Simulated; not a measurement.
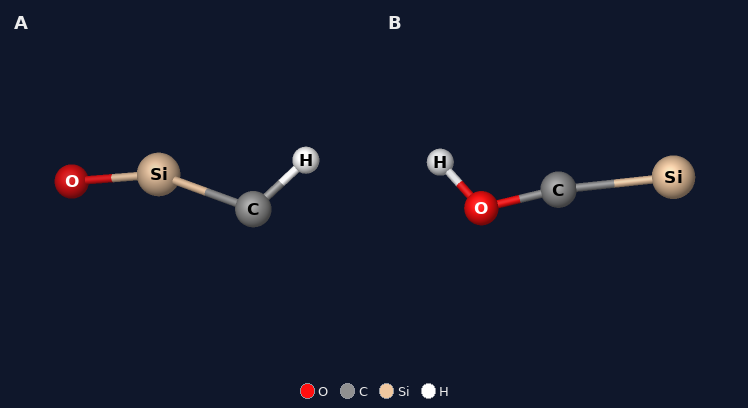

2 stationary structures of one formula. State: charge +1, singlet. Geometries: PBE0-D4/def2-TZVP. Electronic energies: RHF-CCSD(T) (frozen core)/def2-TZVPP, without zero-point energy. No frequency run is at hand to confirm each as a minimum.

> Rank them by energy, lowest first.

B is lowest; A lies 1.918 eV above it.

Give E(B) − E(A) in eV at these levels too: PBE0-D4/def2-TZVPP; ωB97M-V/def2-TZVPP; r2SCAN-D4/def2-TZVPP; B3LYP-D4/def2-TZVPP; PBE-D4/def2-TZVPP; PBE0-D4/def2-TZVP; RHF-CCSD(T) (frozen core)/def2-TZVPP.

```json
{"level": "PBE0-D4/def2-TZVPP", "E(B) − E(A) (eV)": "−2.242"}
{"level": "ωB97M-V/def2-TZVPP", "E(B) − E(A) (eV)": "−2.268"}
{"level": "r2SCAN-D4/def2-TZVPP", "E(B) − E(A) (eV)": "−1.909"}
{"level": "B3LYP-D4/def2-TZVPP", "E(B) − E(A) (eV)": "−2.085"}
{"level": "PBE-D4/def2-TZVPP", "E(B) − E(A) (eV)": "−2.016"}
{"level": "PBE0-D4/def2-TZVP", "E(B) − E(A) (eV)": "−2.219"}
{"level": "RHF-CCSD(T) (frozen core)/def2-TZVPP", "E(B) − E(A) (eV)": "−1.918"}
```

Time and hardware: 14 timed runs behind this (inputs of 4 atoms) took 1 to 12 s of wall time each (median 3 s), on 2 threads of Arm Neoverse V1 or Arm Neoverse V2. The hosts were shared, so the times are rough. The program was a development build.
